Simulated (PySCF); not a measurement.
NMR shielding calculation, with input and output: C4H5FSi

C4H5FSi, SMILES FC1=CC=C[SiH2]1, computed with GIAO HCTH407/def2-SVPD NMR shielding, non-relativistic, IEF-PCM tetrahydrofuran (PySCF 2.14.0).

The geometry comes from this level: GFN2-xTB. It belongs to a series of runs on one base structure; here: solvent tetrahydrofuran; HCTH407/def2-SVPD. Figures and captions count atoms from 1; the log counts them from 0 in places.

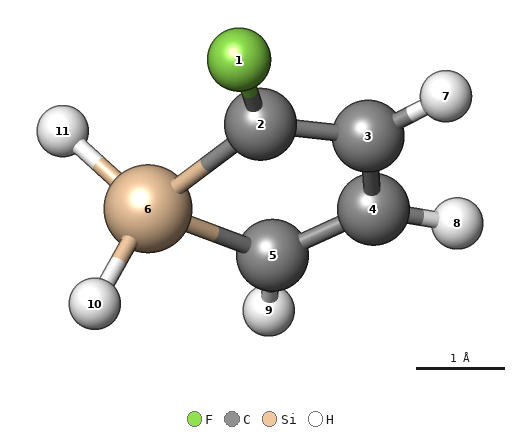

*The input geometry (ball-and-stick view, seen at a tilt; atoms are numbered from 1 in the order of the input).*

Input:
```
{"job": {"kind": "nmr", "xc": "HCTH407", "basis": "def2-SVPD", "solvent": "tetrahydrofuran", "pop": false}, "charge": 0, "multiplicity": 1}
F     -2.112835     1.504565    -0.352107
C     -0.995562     0.773285    -0.162580
C      0.180058     1.332518     0.140632
C      1.265743     0.379288     0.306140
C      0.971623    -0.917683     0.140785
Si    -0.854443    -1.120711    -0.277869
H      0.343549     2.392426     0.258902
H      2.251250     0.748388     0.552392
H      1.716734    -1.688360     0.245076
H     -1.642858    -1.792685     0.752421
H     -1.117835    -1.608360    -1.629755
```

The first line tells a small driver script what to run in PySCF; the rest is the geometry in Å.

Hardware: 1 CPU thread, shared host.

Launch command:
```bash
OMP_NUM_THREADS=1 python <driver script> task.json out
```

The program's output:
```
coarse grid: 10160 points
cycle   1  E = -544.2882369510  dE =  6.327e-01  |g| = 5.743e-01  |ddm| = 5.652e+00
cycle   2  E = -544.1304061839  dE =  1.578e-01  |g| = 9.620e-01  |ddm| = 2.092e+00
cycle   3  E = -544.3545335849  dE = -2.241e-01  |g| = 2.082e-01  |ddm| = 1.474e+00
cycle   4  E = -544.3670570470  dE = -1.252e-02  |g| = 6.309e-02  |ddm| = 3.705e-01
cycle   5  E = -544.3679765226  dE = -9.195e-04  |g| = 2.255e-02  |ddm| = 9.515e-02
cycle   6  E = -544.3680732113  dE = -9.669e-05  |g| = 6.626e-03  |ddm| = 3.508e-02
cycle   7  E = -544.3680844680  dE = -1.126e-05  |g| = 1.386e-03  |ddm| = 1.263e-02
cycle   8  E = -544.3680848931  dE = -4.251e-07  |g| = 4.605e-04  |ddm| = 2.624e-03
final grid: 95224 points
cycle   9  E = -544.4396482834  dE = -4.208e-05  |g| = 8.462e-03  |ddm| = 1.738e-01
cycle  10  E = -544.4396095814  dE =  3.870e-05  |g| = 1.659e-02  |ddm| = 2.414e-02
cycle  11  E = -544.4396596530  dE = -5.007e-05  |g| = 2.433e-03  |ddm| = 1.647e-02
cycle  12  E = -544.4396613189  dE = -1.666e-06  |g| = 4.619e-04  |ddm| = 3.550e-03
cycle  13  E = -544.4396613758  dE = -5.688e-08  |g| = 1.339e-04  |ddm| = 8.822e-04
cycle  14  E = -544.4396613806  dE = -4.884e-09  |g| = 2.317e-05  |ddm| = 3.136e-04
cycle  15  E = -544.4396613808  dE = -1.680e-10  |g| = 8.740e-06  |ddm| = 8.634e-05
```

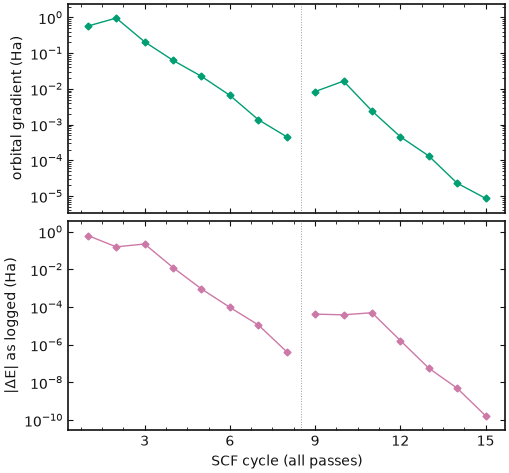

*Convergence of the self-consistent field: orbital gradient and size of the energy change against the SCF cycle. The dotted line marks the change from a coarse to the final integration grid.*

The first 8 cycles use a coarse grid, the final grid takes over at cycle 9, and the field converges after 15 cycles in all.

```
converged SCF energy = -544.4396613808

GIAO shielding tensors (ppm)
atom      isotropic    diamagn.    paramagn.     s11        s22        s33       span
  0 F      302.177     469.808    -167.631    188.555    261.457    456.520    267.964
  1 C       17.945     262.805    -244.860    -47.073     40.339     60.569    107.642
  2 C       72.625     269.753    -197.128    -19.266     87.104    150.036    169.303
  3 C       51.081     252.043    -200.962    -51.799     50.393    154.650    206.450
  4 C       80.317     262.747    -182.430     -8.766     77.785    171.934    180.700
  5 Si     462.132     888.909    -426.777    426.291    459.951    500.154     73.863
  6 H       25.171      27.717      -2.546     22.417     24.898     28.197      5.780
  7 H       24.432      28.988      -4.555     22.307     23.584     27.405      5.098
  8 H       26.150      30.737      -4.587     25.554     25.726     27.171      1.617
  9 H       27.293      30.620      -3.327     24.685     24.944     32.250      7.565
 10 H       27.293      30.615      -3.322     24.684     24.945     32.250      7.566
```

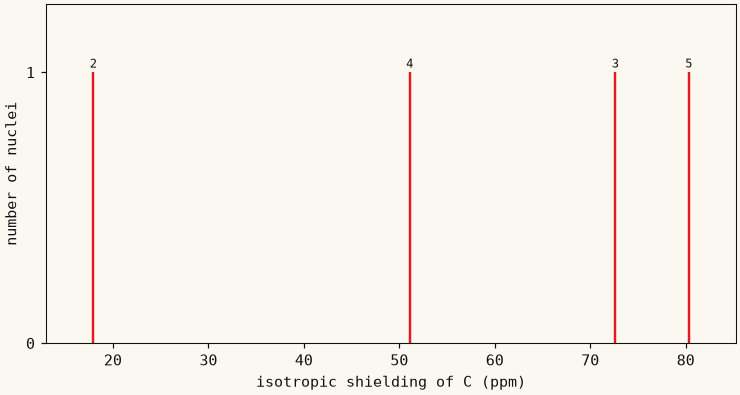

*Isotropic shieldings of the carbon nuclei in this fixed geometry, labelled by atom number; shielding grows to the right, so chemical shift grows to the left.*

The least shielded is C2 (17.9 ppm), the most shielded C5 (80.3 ppm).

Summary:

| quantity | value |
| --- | --- |
| outcome | converged |
| total energy | −544.439661 hartree |
| HOMO | −5.70 eV |
| LUMO | −2.52 eV |
| dipole moment | 1.73 D |
| isotropic shielding, F | 302.2 ppm |
| isotropic shielding, C | 17.9 to 80.3 ppm |
| isotropic shielding, Si | 462.1 ppm |
| isotropic shielding, H | 24.4 to 27.3 ppm |
| wall time | 11 s |
| peak memory | 0.73 GiB |

Settings chosen away from the usual ones: solvent tetrahydrofuran; HCTH407/def2-SVPD.

Hardware: one thread of Arm Neoverse V2. The machine was shared with other jobs.
